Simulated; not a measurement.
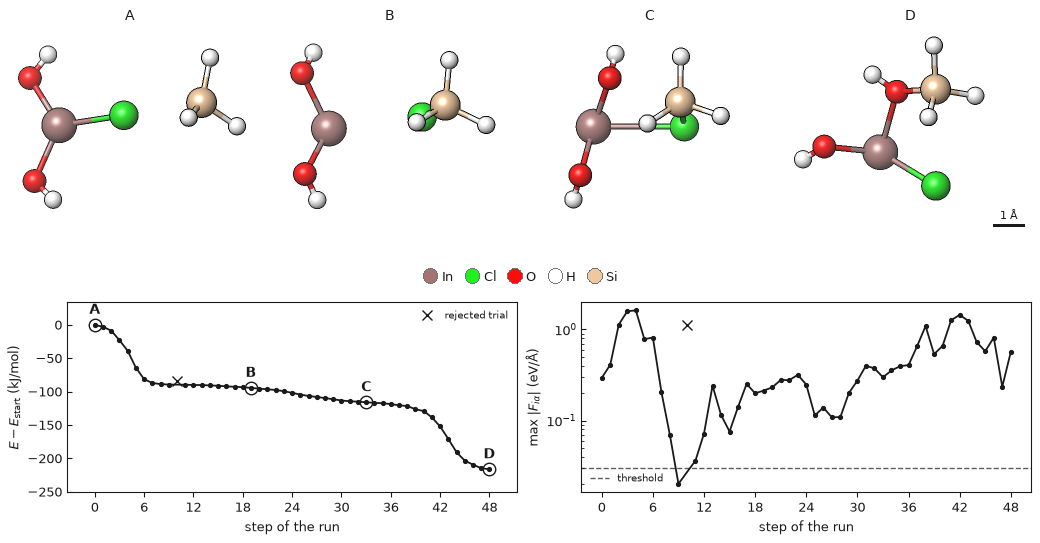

Frames of a relaxation of InSiH$_{5}$O$_{2}$Cl (multiplicity 2), marked on the history of the run. The picture is a ball-and-stick view, seen at a tilt.

The run was meant to prepare an end point of a later path (reaction) calculation, from a guessed geometry; whether the relaxed structure still is that end point isn't judged here.

Level of theory: UKS PBE/def2-SVP. Settings: collinear spin; force threshold 0.03 eV/Å; at most 50 steps.

Question: Describe the path.

Answer: The relaxation stopped without meeting its thresholds, so the last structure isn't shown to be converged. The atom that moves furthest after the best rigid fit is an O atom (3.42 Å). Largest moves by element: O 3.42 Å, H 2.57 Å, Cl 2.56 Å, Si 1.89 Å, In 1.63 Å. Some distances before and after: O–Si 6.996 → 1.739 Å, In–O 2.010 → 2.377 Å, In–O 2.012 → 2.077 Å, Cl–In 2.431 → 2.466 Å. New bonds form, among them: O–Si (7.00 → 1.74 Å). Among the angles between lasting bonds that change: O–In–O 120.2° → 84.7°, Cl–In–O 120.5° → 87.8°, In–O–H 108.5° → 112.5°. After 47 accepted moves (48 points after the start) the energy has fallen by 216.4 kJ/mol. The largest force component goes from 0.29 to 0.57 eV/Å. The line search rejected the trial step at point 10 of the run, counted from 0. The forces were under the threshold at step 9 (counted from 0), but the run went on from there. From step 0 to 19: Cl and H atoms move most (1.34 Å), energy −94.4 kJ/mol. From step 19 to 33: an O atom moves most (1.91 Å), energy −21.5 kJ/mol. From step 33 to 48: an H atom moves most (1.80 Å), energy −100.4 kJ/mol.

```tsv
step	E − E(0), kJ/mol	largest force component, eV/Å	note
0	0.00	0.2947	
1	-2.92	0.4104	
2	-8.72	1.1338	
3	-23.02	1.5866	
4	-38.88	1.6192	
5	-64.22	0.7830	
6	-81.38	0.8155	
7	-87.06	0.2064	
8	-88.73	0.0693	
9	-89.40	0.0203	
10	-83.39	1.1109	rejected
12	-90.00	0.0721	
14	-90.65	0.1151	
16	-92.07	0.1418	
18	-93.39	0.1994	
20	-95.47	0.2314	
22	-97.49	0.2780	
24	-101.81	0.2486	
26	-106.53	0.1392	
28	-109.66	0.1094	
30	-113.33	0.2747	
32	-115.05	0.3742	
34	-116.71	0.3549	
36	-118.55	0.4065	
38	-121.49	1.0906	
40	-129.07	0.6622	
42	-152.19	1.4432	
44	-190.89	0.7267	
46	-209.41	0.8137	
48	-216.38	0.5666
```

Limits of the set-up: the start holds two separate molecules, 3.3 Å apart at their closest, whose relative position is a soft coordinate and is computed without a dispersion correction.

Run time: the PBE/def2-SVP relaxation behind this (10 atoms in its input) lasted 2 min of wall time on 4 threads of Arm Neoverse V1, with a peak memory of 0.21 GiB. Launch command: `dft run input.yaml --threads 4 --pin off --max-ram 5120MiB --backend cpu --events-out ev --progress --plain --runs-dir out`. The host was shared with other jobs. The program was a development build.
